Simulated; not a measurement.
Rb: geometry relaxation

System: Rb (2 atoms in the cell).
Method: DFT PBE, scalar-relativistic, plane waves, PAW, no spin polarisation.

The structure was built on a prototype by a generator; it need not be a known phase. Figures and captions count atoms from 1; the log counts them from 0 in places.

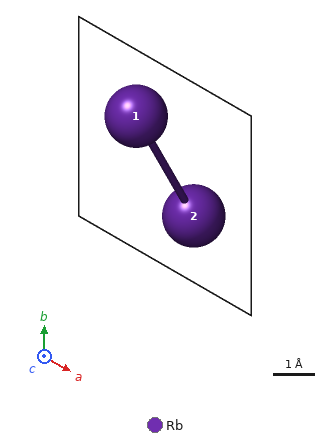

Figure 1. The input geometry (ball-and-stick view of the cell of the calculation, along the c axis; atoms are numbered from 1 in the order of the input).

**Input file**
```yaml
crystal:
  lattice:
    - [4.9797773258, 0.0, 0.0]
    - [-2.4898886629, 4.3126136693, 0.0]
    - [0.0, 0.0, 8.1336362988]
  atoms:
    - { symbol: Rb, position: [0.3333333333, 0.6666666667, 0.75] }
    - { symbol: Rb, position: [0.6666666667, 0.3333333333, 0.25] }
basis:
  ecutwfc: 600
  ecutrho_ratio: 5
kpoints:
  mp_grid: { grid: [6, 6, 4] }
hamiltonian:
  xc: pbe
scf:
  occupations: { method: gaussian, width: 0.05 }
output:
  forces: true
  stress: true
  eigenvalues: true
relax:
  f_tol: 0.03
  max_steps: 60
  cell: { stress_tol: 0.3 }
```

**Output**
```
Engine: dft, aarch64-unknown-linux-gnu
Pseudopotentials: kind: paw
Pseudopotential: Rb, paw, valence charge 9, recommended cutoff 420 eV (normal), Rb.paw
Functional definition: PBE
  parameter kappa = 0.804
  parameter beta = 0.06672455060314922
  exchange = pbe_x(kappa = kappa, mu = beta*pi^2/3)
  correlation = pbe_c(beta = beta)
Crystal: 2 atoms, lattice volume = 174.677 Å³
Basis set: ecut = 600 eV, 5805 PW (Γ), exchange–correlation on 90×90×150 points (8 copies of the dense FFT grid, shifted against one another)
Bands: 13, of which v1, the nominal top of the filled ones, is band 9 counted from 1 (8 counted from 0)
Symmetry: 24 space group operations
Space group: P63/mmc (ITA 194), of the structure as read, at distance tolerance 5.6e-5 Å
k-points: 21 of 144
Non-local potential: Rb, projectors of the file, l = 0: 3, l = 1: 2, l = 2: 2
PAW form: soft (Blöchl's): semilocal exchange-correlation on the pseudo side does not see the compensation charge
PAW one-centre angular grid: Rb, 110 points (default); XC on 64 Gauss nodes
Initial density: superposition of atomic densities (neutral atoms: chi_scale 0, normalization atom), corrected by the library's trained network
Initial wavefunctions: pseudopotential atomic-orbital guess
Functional: x = pbe(κ = 0.804, μ = 0.2195149727645171), c = pbe(β = 0.06672455060314922)
SCF iter   1: F=—  HF=-6534.698489 eV  |F-HF|=—  |Δ(HF+E_count)|=         —  Δρ=2.36e-4  dr2=1.53e-4  ethr=1.77e-3  ⟨swp⟩=8.0  Hψ=1921  notcnv=0
preconditioner: auto → Resta (q_TF=auto, 1.868 Å⁻¹)  ε∞=4.0  [insulator: Δε(μ)=0.152 eV  Ē_g=2.289 eV  σ=0.050 eV  W_gap=0.95  n_scr=22 (ndim 8)  ℏωp=4.0 eV  f_vac=0.000  D(μ)=0.87/eV (n_scr^D=2)  ε∞_Penn≈4.0]
SCF iter   2: F=—  HF=-6534.699097 eV  |F-HF|=—  |Δ(HF+E_count)|=   6.08e-4  Δρ=1.45e-4  dr2=5.77e-5  ethr=8.49e-7  ⟨swp⟩=2.7  Hψ=737  notcnv=0
SCF iter   3: F=—  HF=-6534.699189 eV  |F-HF|=—  |Δ(HF+E_count)|=   9.16e-5  Δρ=6.32e-5  dr2=1.08e-5  ethr=3.21e-7  ⟨swp⟩=2.1  Hψ=344  notcnv=0
SCF iter   4: F=—  HF=-6534.699192 eV  |F-HF|=—  |Δ(HF+E_count)|=   3.38e-6  Δρ=4.66e-5  dr2=2.87e-6  ethr=6.00e-8  ⟨swp⟩=1.7  Hψ=289  notcnv=0
SCF iter   5: F=—  HF=-6534.699192 eV  |F-HF|=—  |Δ(HF+E_count)|=   5.44e-8  Δρ=8.89e-6  dr2=1.38e-7  ethr=1.59e-8  ⟨swp⟩=1.7  Hψ=289  notcnv=0
SCF iter   6: F=-6534.699192 eV  HF=-6534.699192 eV  |F-HF|=1.53e-9  |Δ(HF+E_count)|=   2.42e-8  Δρ=1.37e-6  dr2=3.93e-9  ethr=5.56e-10  ⟨swp⟩=6.2  Hψ=1382  notcnv=0
SCF 1 converged in 6 iterations: F = -6534.699192 eV  dr2 = 3.93e-9
  greatest PAW one-centre occupation: 0.975 electrons in one spin orbital (limit 2), on the Rb atom at site 1 (counted from 0), in its partial waves of l = 0
relax step   1: F+E_penalty+E_count = -6534.69919222 eV  Δ(F+E_penalty+E_count) = +0.000e0 eV  max|allowed force component| = 1.677e-17 eV/Å  Δτ_max = 0.0000 Å  P = +0.144 GPa  Ω = 174.677 Å³  (6 SCF iters, dr2 threshold 1.00e-7 eV, accepted)
Initial density: handed on by an earlier stage of this run
Initial wavefunctions: pseudopotential atomic-orbital guess (no wavefunctions were taken with the density)
iter 1 solved again at ethr=2.51e-7 eV; its pass at ethr=3.10e-3 eV (dr2=4.52e-5 eV) is discarded
SCF iter   1: F=—  HF=-6534.699124 eV  |F-HF|=—  |Δ(HF+E_count)|=         —  Δρ=1.57e-6  dr2=4.41e-9  ethr=2.51e-7  ⟨swp⟩=3.2  Hψ=2782  notcnv=0
eigensolver tolerance schedule: the retry pair's looser diagonalisation over-reported the residual by 10230.71 of it (diagonalisation noise at 4.81 of the residual, at the tolerance the schedule requests for it); recorded, not acted on — ethr = c·dr2/N_el stays at c = 1.0e-1
preconditioner: auto → Resta (q_TF=auto, 1.868 Å⁻¹)  ε∞=4.0  [insulator: Δε(μ)=0.153 eV  Ē_g=2.289 eV  σ=0.050 eV  W_gap=0.95  n_scr=22 (ndim 8)  ℏωp=4.0 eV  f_vac=0.000  D(μ)=0.86/eV (n_scr^D=2)  ε∞_Penn≈4.0]
SCF iter   2: F=—  HF=-6534.699192 eV  |F-HF|=—  |Δ(HF+E_count)|=   6.82e-5  Δρ=7.50e-7  dr2=1.96e-9  ethr=2.45e-11  ⟨swp⟩=3.5  Hψ=637  notcnv=0
SCF iter   3: F=-6534.699192 eV  HF=-6534.699192 eV  |F-HF|=1.42e-10  |Δ(HF+E_count)|=  3.17e-10  Δρ=3.89e-7  dr2=5.50e-10  ethr=4.00e-12  ⟨swp⟩=4.6  Hψ=1437  notcnv=0
SCF 2 converged in 3 iterations: F = -6534.699192 eV  dr2 = 5.50e-10
relax step   2: F+E_penalty+E_count = -6534.69919222 eV  Δ(F+E_penalty+E_count) = -1.774e-10 eV  max|allowed force component| = 1.503e-17 eV/Å  Δτ_max = 0.0000 Å  P = +0.144 GPa  Ω = 174.677 Å³  stress off target by 2.11e-1 GPa  SCF on the basis re-selected at this cell (its energy is not comparable with the rows above)  (3 SCF iters)
basis re-selected at this cell: Δ(F+E_penalty+E_count) = -1.774e-10 eV, ΔP = +0.000 GPa vs the last step (what re-selecting the basis moved, of the pressure what is left beyond the Pulay correction that the steps carried, after the strain that the cell walked since its last selection, with what the two solves' SCF thresholds leave and, on support functions, any second-order correction that the steps lacked; it is no measure of the basis error at this ecutwfc). This SCF's stress stands 2.11e-1 GPa from its target on what of the cell is left free (relax.cell.stress_tol is 3.00e-1 GPa) and its largest allowed force component is 1.50e-17 eV/Å (relax.f_tol is 3.00e-2 eV/Å): within both
SCF converged after 3 iterations
Free energy (F): -6534.699192 eV
Harris-Foulkes:  -6534.699192 eV  (|F-HF|=1.42e-10)
Internal energy: -6534.698111 eV  (E = F + TS)
E sigma→0 (E₀):  -6534.698652 eV
Entropy (-TS):   -0.001081 eV (-0.540 meV/atom)
Fermi energy:    2.064691 eV
--- Per-component energies (eV) ---
  E_band       = -234.374474
  E_kinetic    = 381.674648
  E_local      = -1400.515502  (includes V_loc(G=0)·N_el)
  E_nonlocal   = 347.272137
  E_hartree    = 390.813807
  E_xc         = -258.624376
  E_vxc        = -270.468096  (∫ρ·V_xc dr)
  E_paw        = -5236.058246  (= ΣΔE_a)
  E_vpaw       = -73.965691  (= ΣTr[D̂ρ^β])
  E_aug_tail   = -0.000000  (compensation charges beyond the density's cutoff)
  E_ewald      = -759.260578
  E_smearing   = -0.001081  (= −TS)
  E_closure    = -0.000000  (closes the sum)
  Σ components = -6534.699192   (vs F -6534.699192, Δ=0.00e0)
--- Forces (eV/Å), atoms counted from 1 ---
  atom   1  Rb    -0.00000000     0.00000000     0.00000000
  atom   2  Rb    -0.00000000    -0.00000000     0.00000000
  max |Σ_I F_I| component: 4.63e-18 eV/Å
--- Stress (GPa, compression-positive) ---
        0.210942       0.000000       0.000000
        0.000000       0.210942       0.000000
        0.000000       0.000000       0.008945
  P = ⅓ Tr σ = 0.1436 GPa (1.436 kbar)
--- Band table (eV; the first three rows and the last of 21) ---
  k-point 0: bands = ["-26.7566", "-26.7519", "-10.9047", "-10.8112", "-10.8112", "-10.7964", "-10.7964", "-10.7957", "0.0901", "2.2423", "2.7995", "5.6223", "5.6223"]
  k-point 1: bands = ["-26.7559", "-26.7526", "-10.8891", "-10.8121", "-10.8091", "-10.8091", "-10.7986", "-10.7986", "0.2702", "1.5478", "3.5267", "5.2996", "5.5944"]
  k-point 2: bands = ["-26.7543", "-26.7543", "-10.8510", "-10.8510", "-10.8038", "-10.8038", "-10.8038", "-10.8038", "0.7837", "0.7837", "4.4516", "4.4516", "5.6574"]
  k-point 20: bands = ["-26.7508", "-26.7508", "-10.8829", "-10.8829", "-10.8614", "-10.8614", "-10.8162", "-10.8162", "3.1776", "3.1776", "3.3960", "3.3960", "3.4142"]
--- Relaxed structure (1 steps of the walk, 1 accepted, 1 SCFs on fresh bases) ---
  F+E_penalty+E_count = -6534.69919222 eV   max|allowed force component| = 1.503e-17 eV/Å   (the final SCF, on the basis selected at the relaxed cell)
  cell:  # Å, volume = 174.6768 Å³
    - [4.979777325781215, 0.0, 0.0]
    - [-2.4898886628906074, 4.312613669316269, 0.0]
    - [0.0, 0.0, 8.1336362988]
  atoms:
    - { symbol: Rb, position: [0.3333333333333333, 0.6666666666666666, 0.75] }
    - { symbol: Rb, position: [0.6666666666666666, 0.3333333333333333, 0.24999999999999997] }
```

**Summary**

```json
{"quantity": "outcome", "value": "converged"}
{"quantity": "space group (tolerance 0.01 Å)", "value": "P6₃/mmc (194)"}
{"quantity": "electrons treated", "value": "18"}
{"quantity": "free energy", "value": "−6534.6992 eV"}
{"quantity": "Fermi energy", "value": "2.065 eV"}
{"quantity": "gap on the k-point mesh", "value": "none (metallic)"}
{"quantity": "pressure", "value": "0.14 GPa"}
{"quantity": "final volume", "value": "174.68 Å³"}
{"quantity": "largest force (length of the vector) at the end", "value": "under 0.001 eV/Å"}
{"quantity": "final cell", "value": "a = 4.980 Å, b = 4.980 Å, c = 8.134 Å, α = 90.00°, β = 90.00°, γ = 120.00°"}
{"quantity": "hardware", "value": "4 threads of an Arm (aarch64) CPU, shared host"}
{"quantity": "wall time", "value": "2.6 s (CPU time 9.3 s)"}
{"quantity": "peak memory", "value": "0.56 GiB"}
```
